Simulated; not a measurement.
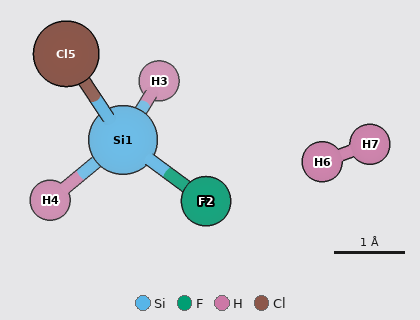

**Figure 1.** The input geometry (ball-and-stick view, seen at a tilt; atoms are numbered from 1 in the order of the input). Bond lengths as drawn: Cl–Si 2.11 Å, F–Si 1.64 Å, H–H 0.74 Å and H–Si 1.45 Å.

# SiH₄ClF: nudged elastic band

SiH₄ClF, computed with UKS B3LYP/STO-3G.

It belongs to a series of runs on one base structure; here: band between the two ends. Figures and captions count atoms from 1; the log counts them from 0 in places.

## The input
```yaml
crystal:
  periodic: [false, false, false]
  atoms:
    - { symbol: Si, position_ang: [-0.607311, -0.710529, -0.062298] }
    - { symbol: F, position_ang: [0.450265, 0.07397, 0.912646] }
    - { symbol: H, position_ang: [-0.1249, -0.72544, -1.429812] }
    - { symbol: H, position_ang: [-0.859251, -2.044514, 0.448693] }
    - { symbol: Cl, position_ang: [-2.441, 0.342236, -0.040652] }
    - { symbol: H, position_ang: [1.562506, 1.286476, 0.237556] }
    - { symbol: H, position_ang: [2.019792, 1.778, -0.066134] }
magnetization:
  spin_polarized: true
basis:
  gaussian: { orbitals: STO-3G }
hamiltonian:
  xc: b3lyp
neb:
  order_check: false
  images: 5
  f_tol: 0.03
  max_iterations: 60
  spring: 20.0
  final_atoms:
    - { symbol: Si, position_ang: [0.0441893, -0.39272934, -0.5112] }
    - { symbol: F, position_ang: [0.69198812, 0.51594205, 1.34512006] }
    - { symbol: H, position_ang: [-0.52508043, -0.90576523, -1.74164475] }
    - { symbol: H, position_ang: [0.14755992, -1.55167415, 0.34931147] }
    - { symbol: Cl, position_ang: [-1.56557887, 0.97951539, -0.03002603] }
    - { symbol: H, position_ang: [-0.07859514, 1.12606027, 1.50804241] }
    - { symbol: H, position_ang: [1.28561811, 0.22885, -0.91960416] }
  initial_path:
    images:
      - { positions_ang: [[-0.607311, -0.710529, -0.062298], [0.450265, 0.07397, 0.912646], [-0.1249, -0.72544, -1.429812], [-0.859251, -2.044514, 0.448693], [-2.441, 0.342236, -0.040652], [1.562506, 1.286476, 0.237556], [2.019792, 1.778, -0.066134]] }
      - { positions_ang: [[-0.49439068, -0.60682459, -0.12853413], [0.50767487, 0.11171181, 1.08548339], [-0.10222097, -0.71876358, -1.50987014], [-0.70841155, -1.92105647, 0.44002649], [-2.26646945, 0.46302255, -0.04156397], [1.39342925, 1.15402828, 0.34033846], [1.67048952, 1.518081, -0.18588111]] }
      - { positions_ang: [[-0.38147036, -0.50312019, -0.19477025], [0.56508475, 0.14945362, 1.25832077], [-0.07954195, -0.71208715, -1.58992828], [-0.55757209, -1.79759895, 0.43135998], [-2.09193889, 0.5838091, -0.04247594], [1.2243525, 1.02158057, 0.44312092], [1.32118705, 1.25816199, -0.30562821]] }
      - { positions_ang: [[-0.26855004, -0.39941578, -0.26100638], [0.62249462, 0.18719543, 1.43115816], [-0.05686292, -0.70541073, -1.66998642], [-0.40673264, -1.67414142, 0.42269347], [-1.91740834, 0.70459566, -0.0433879], [1.05527574, 0.88913285, 0.54590338], [0.97188457, 0.99824299, -0.42537532]] }
      - { positions_ang: [[-0.16430359, -0.39718697, -0.34440425], [0.64565912, 0.29677764, 1.40247879], [-0.21293542, -0.77219556, -1.69387253], [-0.22196845, -1.633319, 0.39823281], [-1.80013185, 0.79623557, -0.03893395], [0.67731878, 0.96810866, 0.86661639], [1.07646242, 0.74177866, -0.59011827]] }
      - { positions_ang: [[-0.06005715, -0.39495815, -0.42780213], [0.66882362, 0.40635985, 1.37379943], [-0.36900793, -0.83898039, -1.71775864], [-0.03720427, -1.59249657, 0.37377214], [-1.68285536, 0.88787548, -0.03447999], [0.29936182, 1.04708447, 1.1873294], [1.18104026, 0.48531433, -0.75486121]] }
      - { positions_ang: [[0.0441893, -0.39272934, -0.5112], [0.69198812, 0.51594205, 1.34512006], [-0.52508043, -0.90576523, -1.74164475], [0.14755992, -1.55167415, 0.34931147], [-1.56557887, 0.97951539, -0.03002603], [-0.07859514, 1.12606027, 1.50804241], [1.28561811, 0.22885, -0.91960416]] }
```

Machine: 1 thread of Intel Xeon (Sapphire Rapids), 64 GiB of memory available, shared host.

Launched with:
```bash
dft run input.yaml --threads 1 --pin off --max-ram 2048MiB --backend cpu --events-out ev --progress --plain --runs-dir out
```

## What the program printed
```
Engine: dft, x86_64-unknown-linux-gnu
Functional definition: B3LYP
  parameter a0 = 0.2
  parameter ax = 0.72
  parameter ac = 0.81
  exchange = (1 - a0 - ax)*slater_x + ax*b88_x + a0*exact_x
  correlation = (1 - ac)*vwn_rpa_c + ac*lyp_c
347 factors; integrals over basis functions are off by at most 1.1e-5 eV
mean field evaluation 1: about -22913.3261 eV, gradient 1.7e1 eV
mean field evaluation 2: about -22913.7462 eV, gradient 1.7e1 eV
mean field evaluation 4: about -22915.7404 eV, gradient 3.4e-1 eV
mean field evaluation 8: about -22915.7274 eV, gradient 1.0e-3 eV
mean field -22915.72737964 eV, -842.1374483638 hartree, gradient 6.8e-6 eV, S^2 0.000000; 0 other end points of the search recorded, 0 dependent functions left out
the calculation of the forces begins
reference -22915.72754918 eV, -842.1374545944 hartree; 22, 22 occupied and 5, 5 virtual orbitals, 347 factors
359 factors; integrals over basis functions are off by at most 1.2e-5 eV
mean field evaluation 16: about -22914.7261 eV, gradient 2.4e-1 eV
mean field -22914.72509629 eV, -842.1006151300 hartree, gradient 1.3e-5 eV, S^2 0.000000; 0 other end points of the search recorded, 0 dependent functions left out
[... from here on the field's lines of each further geometry are left out, up to the last ...]
NEB iter   1: max|band force component| = 2.259e1 eV/Å  barrier→ = 3.8990 eV  barrier← = 2.8967 eV  Δτ_max = 0.2000 Å  (145 SCF iters)
NEB iter   2: max|band force component| = 1.702e0 eV/Å  barrier→ = 2.8393 eV  barrier← = 1.8371 eV  Δτ_max = 0.1983 Å  (122 SCF iters)
NEB iter   3: max|band force component| = 2.398e0 eV/Å  barrier→ = 2.9024 eV  barrier← = 1.9001 eV  Δτ_max = 0.0995 Å  (117 SCF iters)
NEB iter   4: max|band force component| = 1.235e0 eV/Å  barrier→ = 2.6243 eV  barrier← = 1.6220 eV  Δτ_max = 0.0986 Å  (111 SCF iters)
NEB iter   5: max|band force component| = 1.256e0 eV/Å  barrier→ = 2.5430 eV  barrier← = 1.5407 eV  Δτ_max = 0.0500 Å  (109 SCF iters)
NEB iter   6: max|band force component| = 7.342e-1 eV/Å  barrier→ = 2.3518 eV  barrier← = 1.3495 eV  Δτ_max = 0.0991 Å  (108 SCF iters)
NEB iter   7: max|band force component| = 8.100e-1 eV/Å  barrier→ = 2.1569 eV  barrier← = 1.1546 eV  Δτ_max = 0.0500 Å  (109 SCF iters)
NEB iter   8: max|band force component| = 1.024e0 eV/Å  barrier→ = 2.0823 eV  barrier← = 1.0800 eV  CI = image 3  Δτ_max = 0.0997 Å  (101 SCF iters)
NEB iter   9: max|band force component| = 1.072e0 eV/Å  barrier→ = 2.3384 eV  barrier← = 1.3361 eV  CI = image 3  Δτ_max = 0.2000 Å  (104 SCF iters)
NEB iter  10: max|band force component| = 1.655e0 eV/Å  barrier→ = 2.7376 eV  barrier← = 1.7353 eV  CI = image 3  Δτ_max = 0.1004 Å  (114 SCF iters)
NEB iter  11: max|band force component| = 7.865e-1 eV/Å  barrier→ = 2.6281 eV  barrier← = 1.6258 eV  CI = image 3  Δτ_max = 0.1948 Å  (107 SCF iters)
NEB iter  12: max|band force component| = 6.729e-1 eV/Å  barrier→ = 2.6118 eV  barrier← = 1.6095 eV  CI = image 3  Δτ_max = 0.1939 Å  (110 SCF iters)
NEB iter  13: max|band force component| = 1.400e0 eV/Å  barrier→ = 2.5253 eV  barrier← = 1.5230 eV  CI = image 3  Δτ_max = 0.1017 Å  (109 SCF iters)
NEB iter  14: max|band force component| = 1.267e0 eV/Å  barrier→ = 2.4864 eV  barrier← = 1.4841 eV  CI = image 3  Δτ_max = 0.1939 Å  (111 SCF iters)
NEB iter  15: max|band force component| = 5.163e-1 eV/Å  barrier→ = 2.4593 eV  barrier← = 1.4570 eV  CI = image 3  Δτ_max = 0.1957 Å  (107 SCF iters)
NEB iter  16: max|band force component| = 3.003e-1 eV/Å  barrier→ = 2.4656 eV  barrier← = 1.4633 eV  CI = image 3  Δτ_max = 0.1979 Å  (107 SCF iters)
NEB iter  17: max|band force component| = 3.187e-1 eV/Å  barrier→ = 2.4618 eV  barrier← = 1.4595 eV  CI = image 3  Δτ_max = 0.2000 Å  (105 SCF iters)
NEB iter  18: max|band force component| = 2.387e-1 eV/Å  barrier→ = 2.4611 eV  barrier← = 1.4589 eV  CI = image 3  Δτ_max = 0.1511 Å  (100 SCF iters)
NEB iter  19: max|band force component| = 1.564e-1 eV/Å  barrier→ = 2.4610 eV  barrier← = 1.4587 eV  CI = image 3  Δτ_max = 0.1998 Å  (98 SCF iters)
NEB iter  20: max|band force component| = 1.838e-1 eV/Å  barrier→ = 2.4609 eV  barrier← = 1.4586 eV  CI = image 3  Δτ_max = 0.1000 Å  (98 SCF iters)
NEB iter  21: max|band force component| = 1.147e-1 eV/Å  barrier→ = 2.4608 eV  barrier← = 1.4585 eV  CI = image 3  Δτ_max = 0.1019 Å  (98 SCF iters)
NEB iter  22: max|band force component| = 9.045e-2 eV/Å  barrier→ = 2.4608 eV  barrier← = 1.4585 eV  CI = image 3  Δτ_max = 0.1019 Å  (93 SCF iters)
NEB iter  23: max|band force component| = 6.173e-2 eV/Å  barrier→ = 2.4608 eV  barrier← = 1.4585 eV  CI = image 3  Δτ_max = 0.2000 Å  (89 SCF iters)
NEB iter  24: max|band force component| = 5.110e-2 eV/Å  barrier→ = 2.4608 eV  barrier← = 1.4585 eV  CI = image 3  Δτ_max = 0.2000 Å  (86 SCF iters)
NEB iter  25: max|band force component| = 4.897e-2 eV/Å  barrier→ = 2.4608 eV  barrier← = 1.4585 eV  CI = image 3  Δτ_max = 0.2000 Å  (87 SCF iters)
NEB iter  26: max|band force component| = 5.367e-2 eV/Å  barrier→ = 2.4608 eV  barrier← = 1.4585 eV  CI = image 3  Δτ_max = 0.1014 Å  (85 SCF iters)
NEB iter  27: max|band force component| = 4.060e-2 eV/Å  barrier→ = 2.4608 eV  barrier← = 1.4585 eV  CI = image 3  Δτ_max = 0.1008 Å  (89 SCF iters)
NEB iter  28: max|band force component| = 4.303e-2 eV/Å  barrier→ = 2.4608 eV  barrier← = 1.4585 eV  CI = image 3  Δτ_max = 0.1004 Å  (87 SCF iters)
NEB iter  29: max|band force component| = 6.494e-2 eV/Å  barrier→ = 2.4608 eV  barrier← = 1.4585 eV  CI = image 3  Δτ_max = 0.0502 Å  (86 SCF iters)
NEB iter  30: max|band force component| = 5.206e-2 eV/Å  barrier→ = 2.4608 eV  barrier← = 1.4585 eV  CI = image 3  Δτ_max = 0.0501 Å  (89 SCF iters)
NEB iter  31: max|band force component| = 4.309e-2 eV/Å  barrier→ = 2.4608 eV  barrier← = 1.4585 eV  CI = image 3  Δτ_max = 0.0998 Å  (86 SCF iters)
NEB iter  32: max|band force component| = 4.249e-2 eV/Å  barrier→ = 2.4608 eV  barrier← = 1.4585 eV  CI = image 3  Δτ_max = 0.0996 Å  (87 SCF iters)
NEB iter  33: max|band force component| = 4.648e-2 eV/Å  barrier→ = 2.4608 eV  barrier← = 1.4585 eV  CI = image 3  Δτ_max = 0.0499 Å  (89 SCF iters)
NEB iter  34: max|band force component| = 3.385e-2 eV/Å  barrier→ = 2.4608 eV  barrier← = 1.4585 eV  CI = image 3  Δτ_max = 0.0498 Å  (93 SCF iters)
NEB iter  35: max|band force component| = 3.268e-2 eV/Å  barrier→ = 2.4608 eV  barrier← = 1.4585 eV  CI = image 3  Δτ_max = 0.0250 Å  (93 SCF iters)
the calculation of the forces begins
reference -22914.51622203 eV, -842.0929391428 hartree; 22, 22 occupied and 5, 5 virtual orbitals, 350 factors
355 factors; integrals over basis functions are off by at most 3.4e-5 eV
mean field -22913.26656575 eV, -842.0470151214 hartree, gradient 1.2e-5 eV, S^2 0.000000; 1 other end points of the search recorded, 0 dependent functions left out
the calculation of the forces begins
reference -22913.26671859 eV, -842.0470207382 hartree; 22, 22 occupied and 5, 5 virtual orbitals, 355 factors
NEB iter  36: max|band force component| = 1.597e-2 eV/Å  barrier→ = 2.4608 eV  barrier← = 1.4585 eV  CI = image 3  Δτ_max = 0.0000 Å  (194 SCF iters)
```

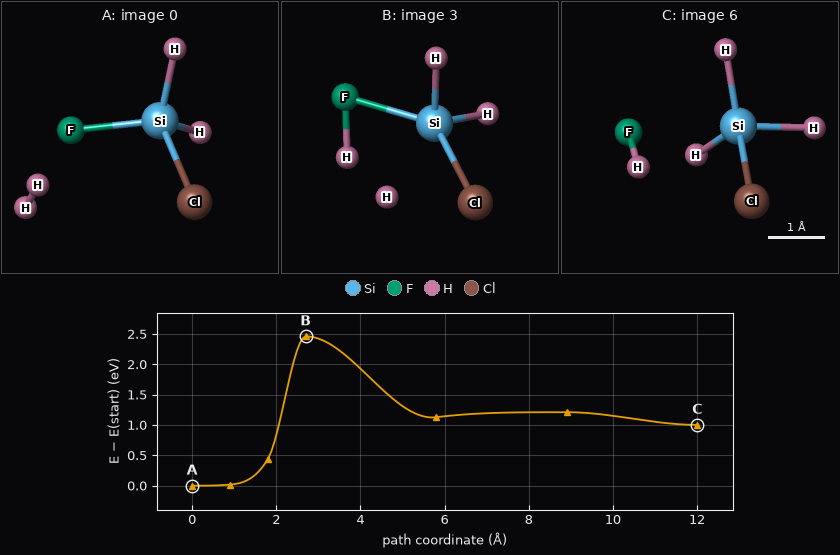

**Figure 2.** Images of the last band (counted from 0; ball-and-stick, seen at a tilt) above the energy along the path; the line is a cubic interpolation that uses the forces. The highest image is number 3, 2.461 eV above the start and 1.459 eV above the end (the climbing image); the end lies 1.002 eV above the start. The path is 12.00 Å long. The band converged in 36 iterations.

```
Total energy: -22913.26671859 eV, -842.0470207382 hartree
Atom 0 at    -0.250876    -0.334497    -0.123623 Å, force    -0.000356    -0.004157     0.004015 eV/Å
Atom 1 at     1.168042    -0.188484     0.983870 Å, force    -0.001888    -0.005573    -0.001195 eV/Å
Atom 2 at     0.253654    -0.754526    -1.413502 Å, force     0.000396     0.000796     0.000137 eV/Å
Atom 3 at    -0.725315    -1.504282     0.592152 Å, force    -0.000547    -0.000109    -0.000354 eV/Å
Atom 4 at    -2.120225     0.672878    -0.384163 Å, force     0.000520    -0.000495     0.000154 eV/Å
Atom 5 at     1.167016     0.845482     0.512092 Å, force     0.000834     0.004031     0.001813 eV/Å
Atom 6 at     0.507805     1.263628    -0.166828 Å, force     0.001040     0.005507    -0.004569 eV/Å
Dipole moment:     0.645836    -0.223053     0.158325 e Å
this run last wrote the band of iteration 36 to [file]
```

## The last band as extended XYZ (Å, eV, eV/Å)
```
7
Properties=species:S:1:pos:R:3:forces:R:3 image=0 energy=-22915.72738
Si   -0.6073   -0.7105   -0.0623    0.0263   0.0077   0.0119
F     0.4503    0.0740    0.9126   -0.0287  -0.0174  -0.0253
H    -0.1249   -0.7254   -1.4298   -0.0064  -0.0005   0.0156
H    -0.8593   -2.0445    0.4487    0.0000   0.0226  -0.0063
Cl   -2.4410    0.3422   -0.0407    0.0102  -0.0094   0.0028
H     1.5625    1.2865    0.2376    0.0126   0.0137  -0.0095
H     2.0198    1.7780   -0.0661   -0.0141  -0.0167   0.0108
7
Properties=species:S:1:pos:R:3:forces:R:3 image=1 energy=-22915.71000
Si   -0.4897   -0.7760   -0.0553   -0.0119  -0.0125  -0.0012
F     0.7052   -0.1947    0.9027   -0.0183   0.0117  -0.0059
H    -0.0054   -0.9587   -1.4094   -0.0123  -0.0133  -0.0013
H    -1.0289   -1.9952    0.5121   -0.0040  -0.0186  -0.0024
Cl   -2.0499    0.6482   -0.1201   -0.0138  -0.0152   0.0045
H     1.3322    1.3252    0.2492    0.0106   0.0194  -0.0029
H     1.5367    1.9515   -0.0792    0.0497   0.0286   0.0091
7
Properties=species:S:1:pos:R:3:forces:R:3 image=2 energy=-22915.28712
Si   -0.3229   -0.6430   -0.0384   -0.0897  -0.4727   0.1217
F     0.9128   -0.2806    0.9968   -0.3895  -0.0878   0.0390
H     0.2015   -0.8151   -1.3791   -0.0184  -0.0740   0.0522
H    -0.9217   -1.8056    0.5454   -0.2351  -0.4877  -0.0894
Cl   -1.9138    0.7488   -0.2267    0.2825   0.0173   0.2018
H     1.1562    1.1489    0.2918   -0.0625   0.5049  -0.3037
H     0.8881    1.6469   -0.1899    0.5127   0.6000  -0.0217
7
Properties=species:S:1:pos:R:3:forces:R:3 image=3 energy=-22913.26657
Si   -0.2509   -0.3345   -0.1236   -0.0004  -0.0042   0.0040
F     1.1680   -0.1885    0.9839   -0.0019  -0.0056  -0.0012
H     0.2537   -0.7545   -1.4135    0.0004   0.0008   0.0001
H    -0.7253   -1.5043    0.5922   -0.0005  -0.0001  -0.0004
Cl   -2.1202    0.6729   -0.3842    0.0005  -0.0005   0.0002
H     1.1670    0.8455    0.5121    0.0008   0.0040   0.0018
H     0.5078    1.2636   -0.1668    0.0010   0.0055  -0.0046
7
Properties=species:S:1:pos:R:3:forces:R:3 image=4 energy=-22914.59908
Si   -0.5983    0.0737   -0.3990    0.0260  -0.0286   0.0203
F     1.7208    0.3561    0.9470   -0.0680  -0.0082   0.0241
H     0.5485   -0.4600   -1.0936    0.0151  -0.0461   0.0083
H    -0.7423   -0.3652    0.9688    0.0041  -0.0973  -0.0120
Cl   -2.2748   -0.7150   -1.4373    0.0339   0.0783   0.0600
H     2.0337   -0.4024    1.5127   -0.1025   0.1187  -0.1148
H    -0.6875    1.5131   -0.4985    0.0915  -0.0168   0.0141
7
Properties=species:S:1:pos:R:3:forces:R:3 image=5 energy=-22914.51604
Si   -0.4820   -0.4296   -0.8275    0.0010  -0.0012  -0.0073
F     1.5551    0.6460    1.7444    0.0006   0.0000  -0.0005
H    -0.0955   -1.2437   -1.9578    0.0036   0.0003   0.0025
H    -0.5034   -1.2110    0.3879   -0.0041   0.0007   0.0005
Cl   -2.4425    0.2649   -1.1824   -0.0006   0.0000   0.0030
H     1.5889    1.2502    2.5336    0.0005   0.0000  -0.0011
H     0.3795    0.7234   -0.6982   -0.0010   0.0002   0.0029
7
Properties=species:S:1:pos:R:3:forces:R:3 image=6 energy=-22914.72510
Si    0.0442   -0.3927   -0.5112    0.0060  -0.0040  -0.0002
F     0.6920    0.5159    1.3451   -0.0075   0.0062   0.0009
H    -0.5251   -0.9058   -1.7416   -0.0014   0.0009   0.0001
H     0.1476   -1.5517    0.3493   -0.0002   0.0035  -0.0006
Cl   -1.5656    0.9795   -0.0300   -0.0028   0.0015  -0.0005
H    -0.0786    1.1261    1.5080    0.0084  -0.0075  -0.0020
H     1.2856    0.2288   -0.9196   -0.0025  -0.0006   0.0023
```

## Summary

```json
{"quantity": "outcome", "value": "converged"}
{"quantity": "highest image above the start", "value": "2.461 eV"}
{"quantity": "highest image above the end", "value": "1.458 eV"}
{"quantity": "wall time", "value": "3.3 min"}
{"quantity": "peak memory", "value": "0.13 GiB"}
```

## Remarks

Whether the highest image is a saddle point, and of what order, was not checked.
